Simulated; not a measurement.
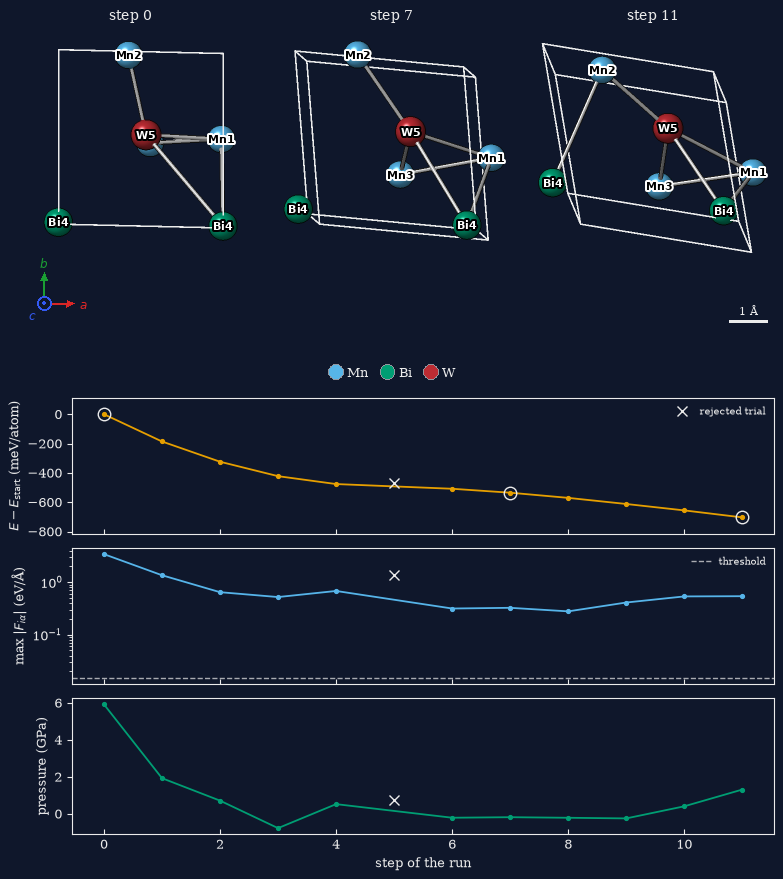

Frames of a relaxation of crystalline Mn3BiW (built on the cubic perovskite type) (coarse preliminary run), marked on the history of the run. The picture is a ball-and-stick view of the cell of the calculation, seen along the c axis.

Method: DFT PBE, scalar-relativistic, plane waves, PAW. Settings: plane-wave cutoff 420 eV; k-point mesh 6 × 6 × 6; occupations gaussian; smearing width 0.1 eV; collinear spin; cell and atoms relaxed; force threshold 0.015 eV/Å; at most 120 steps.

> What happens along the run?

The run was cut off at its time limit before the relaxation converged, so the last structure is only a point on the way. Over 10 accepted moves (11 points after the start) the energy falls by 704 meV per atom. Largest force component: 3.4 eV/Å at the start, 0.54 eV/Å at the end. The pressure goes from 5.92 to 1.31 GPa. The line search rejected the trial step at point 5 of the run. The atom that moves furthest relative to the cell is Mn1 (1.02 Å roughly along [2 0 −3]). Largest moves by element: Mn 1.02 Å, W 0.65 Å, Bi 0.50 Å. The drawn cell changes as follows: a 4.446 → 4.698 Å (+5.7 %), b 4.707 → 4.173 Å (−11.3 %), c 4.810 → 4.585 Å (−4.7 %), α 90.1° → 67.8°, β 91.9° → 101.7°, γ 91.3° → 109.6°; the volume changes by −22.4 %. Some distances before and after: Mn3–W5 5.010 → 2.954 Å, Mn2–Bi4 5.310 → 3.426 Å, Mn2–W5 4.467 → 2.983 Å, Mn1–Bi4 3.248 → 4.688 Å. New bonds form, among them: Mn1–Mn2 (3.20 → 2.51 Å), Mn1–Mn3 (3.36 → 2.76 Å), Mn2–Mn3 (3.40 → 2.56 Å). Among the angles between lasting bonds that change: Bi4–Mn2–W5 105.5° → 159.8°, W5–Mn2–W5 155.7° → 105.6°, Mn1–Mn2–Bi4 69.3° → 119.1°. The space group stays P1 (No. 1). From step 0 to 7: Mn1 moves most (0.80 Å), volume −10.6 %, energy −535 meV per atom. From step 7 to 11: Mn2 moves most (0.37 Å), volume −13.2 %, energy −168 meV per atom.

Time and hardware: the PBE cell relaxation behind this (5 atoms in its input) was stopped at its time limit after 15 min of wall time on one thread of AMD EPYC 9R45 (Zen 5), with a peak memory of 1.1 GiB. Launch command: `dft run input.yaml --threads 1 --pin off --max-ram 2560MiB --backend cpu --events-out ev --progress --plain --runs-dir out`. The host was shared, so the time is rough. The program was a development build.
